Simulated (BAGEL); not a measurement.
**C6H12 (2-ethyl-1-butene) at RI-MP2/6-31G(d) (density fitting with cc-pvqz-jkfit, spherical functions)**

What is the energy change on altering one bond length of C6H12 (2-ethyl-1-butene) at RI-MP2/6-31G* (density fitting with cc-pvqz-jkfit, spherical functions)? 

The results are computed with BAGEL 1.2.2.

## (1) The structure to begin with

The species is C6H12 (18 atoms), meant as a singlet with charge 0. SMILES: `C=C(CC)CC`. Geometry: relaxed at PBE0-D4/def2-TZVP. This is one conformer, not always the lowest.

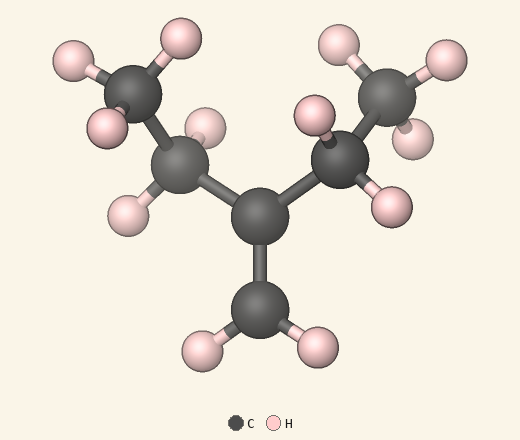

The structure, seen from a chosen angle (carbon dark grey, hydrogen pink).

## (2) A single-point energy at RI-MP2/6-31G(d) (density fitting with cc-pvqz-jkfit, spherical functions)

The input, job.json:

```json
{ "bagel": [

{
  "title": "molecule",
  "basis": "6-31gs.json",
  "df_basis": "cc-pvqz-jkfit",
  "angstrom": "true",
  "geometry": [
    { "atom": "C", "xyz": [      -0.985500,      -1.617230,      -0.997690 ] },
    { "atom": "C", "xyz": [      -0.373120,      -0.612640,      -0.378080 ] },
    { "atom": "C", "xyz": [       0.711470,      -0.865590,       0.630670 ] },
    { "atom": "C", "xyz": [       2.040270,      -0.203560,       0.284060 ] },
    { "atom": "C", "xyz": [      -0.740890,       0.816510,      -0.661180 ] },
    { "atom": "C", "xyz": [      -1.195750,       1.590000,       0.571250 ] },
    { "atom": "H", "xyz": [      -0.720980,      -2.650660,      -0.799700 ] },
    { "atom": "H", "xyz": [      -1.772370,      -1.439930,      -1.723330 ] },
    { "atom": "H", "xyz": [       0.852970,      -1.944820,       0.731190 ] },
    { "atom": "H", "xyz": [       0.382070,      -0.506690,       1.613140 ] },
    { "atom": "H", "xyz": [       2.396350,      -0.532200,      -0.695420 ] },
    { "atom": "H", "xyz": [       2.803140,      -0.457610,       1.023180 ] },
    { "atom": "H", "xyz": [       1.957070,       0.885500,       0.260160 ] },
    { "atom": "H", "xyz": [      -1.529390,       0.832990,      -1.418060 ] },
    { "atom": "H", "xyz": [       0.120540,       1.330320,      -1.104440 ] },
    { "atom": "H", "xyz": [      -1.494170,       2.605530,       0.302040 ] },
    { "atom": "H", "xyz": [      -0.401200,       1.668760,       1.316920 ] },
    { "atom": "H", "xyz": [      -2.050510,       1.101310,       1.045300 ] }
  ]
},

{ "title": "hf" },

{ "title": "mp2", "ncore": 6 }

]}
```

The basis set 6-31G* is read from a file made from the Basis Set Exchange's data (not shown).

The run is started by

```sh
$ BAGEL_NUM_THREADS=1 BAGEL job.json > job.out
```

Log:

```text
* using 1 threads per process

  ===============================================================
  ===============================================================

  *** Geometry ***

  { "atom" : "C", "xyz" : [     -1.862325,     -3.056122,     -1.885361 ] },
  { "atom" : "C", "xyz" : [     -0.705095,     -1.157722,     -0.714468 ] },
  { "atom" : "C", "xyz" : [      1.344483,     -1.635728,      1.191794 ] },
  { "atom" : "C", "xyz" : [      3.855552,     -0.384673,      0.536796 ] },
  { "atom" : "C", "xyz" : [     -1.400079,      1.542980,     -1.249449 ] },
  { "atom" : "C", "xyz" : [     -2.259640,      3.004665,      1.079506 ] },
  { "atom" : "H", "xyz" : [     -1.362455,     -5.009021,     -1.511214 ] },
  { "atom" : "H", "xyz" : [     -3.349294,     -2.721073,     -3.256622 ] },
  { "atom" : "H", "xyz" : [      1.611880,     -3.675177,      1.381749 ] },
  { "atom" : "H", "xyz" : [      0.722008,     -0.957505,      3.048393 ] },
  { "atom" : "H", "xyz" : [      4.528445,     -1.005712,     -1.314153 ] },
  { "atom" : "H", "xyz" : [      5.297167,     -0.864758,      1.933530 ] },
  { "atom" : "H", "xyz" : [      3.698326,      1.673352,      0.491631 ] },
  { "atom" : "H", "xyz" : [     -2.890128,      1.574123,     -2.679745 ] },
  { "atom" : "H", "xyz" : [      0.227788,      2.513940,     -2.087089 ] },
  { "atom" : "H", "xyz" : [     -2.823572,      4.923738,      0.570773 ] },
  { "atom" : "H", "xyz" : [     -0.758158,      3.153499,      2.488618 ] },
  { "atom" : "H", "xyz" : [     -3.874902,      2.081174,      1.975331 ] },

  Number of auxiliary basis functions:     1248

  Since a DF basis is specified, we compute 2- and 3-index integrals:
    o Being stored without compression. Storage requirement is 0.116 GB

  Number of basis functions:      108
  Number of electrons      :       48

    * METHOD: MOLECULE                             6.13

  *** RHF ***

  === Nuclear Repulsion ===
   241.6041409712

      * DIIS with orbital gradients will be used.

  === RHF iteration (6-31gs.json) ===
      0       -234.00571084          0.01314832           0.90
      1       -234.15599421          0.00420138           0.87
      2       -234.17242270          0.00151646           0.87
      3       -234.17437826          0.00030161           0.87
      4       -234.17445997          0.00007477           0.89
      5       -234.17446652          0.00001260           0.88
      6       -234.17446688          0.00000595           0.82
      7       -234.17446695          0.00000245           0.90
      8       -234.17446696          0.00000057           0.82
      9       -234.17446696          0.00000017           0.87
     10       -234.17446696          0.00000004           0.96
     11       -234.17446696          0.00000001           0.85
     12       -234.17446696          0.00000000           0.94
    * SCF iteration converged.

    * Permanent dipole moment:
           (   -0.082123,    -0.134904,    -0.083436) a.u.

    * METHOD: HF                                  13.29

  *** RHF ***

  === Nuclear Repulsion ===
   241.6041409712

      * DIIS with orbital gradients will be used.

  === RHF iteration (6-31gs.json) ===
      0       -234.17446696          0.00000000           0.97
    * SCF iteration converged.

    * Permanent dipole moment:
           (   -0.082123,    -0.134904,    -0.083436) a.u.

  === DF-MP2 calculation ===

    * freezing 6 orbitals
    * 3-index integral transformation done
    * assembly done

      MP2 correlation energy:   -0.7744987853      0.80

      MP2 total energy:       -234.9489657491

    * METHOD: MP2                                  2.93

  ===============================================================
```

Run time: 23 s. Hardware: 1 thread of AMD EPYC, shared host; peak memory 0.38 GiB.

## (3) The distorted shape, same level

The input, input.json:

```json
{ "bagel" : [

{
  "title" : "molecule",
  "basis" : "6-31gs.json",
  "df_basis" : "cc-pvqz-jkfit",
  "angstrom" : true,
  "geometry" : [
    { "atom" : "C", "xyz" : [   -1.169204,   -1.918590,   -1.183563 ] },
    { "atom" : "C", "xyz" : [   -0.373120,   -0.612640,   -0.378080 ] },
    { "atom" : "C", "xyz" : [    0.711470,   -0.865590,    0.630670 ] },
    { "atom" : "C", "xyz" : [    2.040270,   -0.203560,    0.284060 ] },
    { "atom" : "C", "xyz" : [   -0.740890,    0.816510,   -0.661180 ] },
    { "atom" : "C", "xyz" : [   -1.195750,    1.590000,    0.571250 ] },
    { "atom" : "H", "xyz" : [   -0.904684,   -2.952020,   -0.985573 ] },
    { "atom" : "H", "xyz" : [   -1.956074,   -1.741290,   -1.909203 ] },
    { "atom" : "H", "xyz" : [    0.852970,   -1.944820,    0.731190 ] },
    { "atom" : "H", "xyz" : [    0.382070,   -0.506690,    1.613140 ] },
    { "atom" : "H", "xyz" : [    2.396350,   -0.532200,   -0.695420 ] },
    { "atom" : "H", "xyz" : [    2.803140,   -0.457610,    1.023180 ] },
    { "atom" : "H", "xyz" : [    1.957070,    0.885500,    0.260160 ] },
    { "atom" : "H", "xyz" : [   -1.529390,    0.832990,   -1.418060 ] },
    { "atom" : "H", "xyz" : [    0.120540,    1.330320,   -1.104440 ] },
    { "atom" : "H", "xyz" : [   -1.494170,    2.605530,    0.302040 ] },
    { "atom" : "H", "xyz" : [   -0.401200,    1.668760,    1.316920 ] },
    { "atom" : "H", "xyz" : [   -2.050510,    1.101310,    1.045300 ] }
  ]
},
{
  "title" : "hf"
},
{
  "title" : "mp2",
  "ncore" : 6
}

]}
```

The basis set 6-31G* is read from a file made from the Basis Set Exchange's data (not shown).

The run is started by

```sh
$ BAGEL_NUM_THREADS=1 BAGEL input.json > input.out
```

Log:

```text
* using 1 threads per process

  ===============================================================
  ===============================================================

  *** Geometry ***

  { "atom" : "C", "xyz" : [     -2.209475,     -3.625610,     -2.236610 ] },
  { "atom" : "C", "xyz" : [     -0.705095,     -1.157722,     -0.714468 ] },
  { "atom" : "C", "xyz" : [      1.344483,     -1.635728,      1.191794 ] },
  { "atom" : "C", "xyz" : [      3.855552,     -0.384673,      0.536796 ] },
  { "atom" : "C", "xyz" : [     -1.400079,      1.542980,     -1.249449 ] },
  { "atom" : "C", "xyz" : [     -2.259640,      3.004665,      1.079506 ] },
  { "atom" : "H", "xyz" : [     -1.709605,     -5.578509,     -1.862463 ] },
  { "atom" : "H", "xyz" : [     -3.696444,     -3.290561,     -3.607871 ] },
  { "atom" : "H", "xyz" : [      1.611880,     -3.675177,      1.381749 ] },
  { "atom" : "H", "xyz" : [      0.722008,     -0.957505,      3.048393 ] },
  { "atom" : "H", "xyz" : [      4.528445,     -1.005712,     -1.314153 ] },
  { "atom" : "H", "xyz" : [      5.297167,     -0.864758,      1.933530 ] },
  { "atom" : "H", "xyz" : [      3.698326,      1.673352,      0.491631 ] },
  { "atom" : "H", "xyz" : [     -2.890128,      1.574123,     -2.679745 ] },
  { "atom" : "H", "xyz" : [      0.227788,      2.513940,     -2.087089 ] },
  { "atom" : "H", "xyz" : [     -2.823572,      4.923738,      0.570773 ] },
  { "atom" : "H", "xyz" : [     -0.758158,      3.153499,      2.488618 ] },
  { "atom" : "H", "xyz" : [     -3.874902,      2.081174,      1.975331 ] },

  Number of auxiliary basis functions:     1248

  Since a DF basis is specified, we compute 2- and 3-index integrals:
    o Being stored without compression. Storage requirement is 0.116 GB

  Number of basis functions:      108
  Number of electrons      :       48

    * METHOD: MOLECULE                             6.80

  *** RHF ***

  === Nuclear Repulsion ===
   233.3004838651

      * DIIS with orbital gradients will be used.

  === RHF iteration (6-31gs.json) ===
      0       -233.90149173          0.01240952           0.84
      1       -234.04521791          0.00408604           0.89
      2       -234.06061340          0.00151319           0.83
      3       -234.06274512          0.00059805           0.77
      4       -234.06301044          0.00008144           0.76
      5       -234.06302340          0.00003898           0.77
      6       -234.06302537          0.00001667           0.81
      7       -234.06302613          0.00000953           0.77
      8       -234.06302654          0.00000307           0.80
      9       -234.06302658          0.00000125           0.84
     10       -234.06302658          0.00000044           0.86
     11       -234.06302658          0.00000019           0.79
     12       -234.06302658          0.00000004           0.76
     13       -234.06302658          0.00000002           0.80
     14       -234.06302658          0.00000001           0.77
    * SCF iteration converged.

    * Permanent dipole moment:
           (   -0.187436,    -0.307736,    -0.190077) a.u.

    * METHOD: HF                                  13.98

  *** RHF ***

  === Nuclear Repulsion ===
   233.3004838651

      * DIIS with orbital gradients will be used.

  === RHF iteration (6-31gs.json) ===
      0       -234.06302658          0.00000000           0.78
    * SCF iteration converged.

    * Permanent dipole moment:
           (   -0.187436,    -0.307736,    -0.190076) a.u.

  === DF-MP2 calculation ===

    * freezing 6 orbitals
    * 3-index integral transformation done
    * assembly done

      MP2 correlation energy:   -0.8030492588      0.71

      MP2 total energy:       -234.8660758397

    * METHOD: MP2                                  2.37

  ===============================================================
```

It took 24 s on 1 thread of AMD EPYC, shared host; peak memory 0.38 GiB.

## (4) Summary of results

At RI-MP2/6-31G* (density fitting with cc-pvqz-jkfit, spherical functions), 6 core orbitals frozen:

| quantity | value |
| --- | --- |
| first shape: total energy | -234.94897 Eh |
| first shape: correlation energy (6 core orbitals frozen) | -774.5 mEh |
| distorted shape: total energy | -234.86608 Eh |
| distorted shape: correlation energy (6 core orbitals frozen) | -803.0 mEh |
| energy change with the C1–C2 bond stretched from 1.330 to 1.729 Å | 2.256 eV |

In words: With the C1–C2 bond stretched from 1.330 to 1.729 Å the energy rises by 2.26 eV (218 kJ/mol). The first shape isn't relaxed at this level, so the change isn't measured from a minimum.
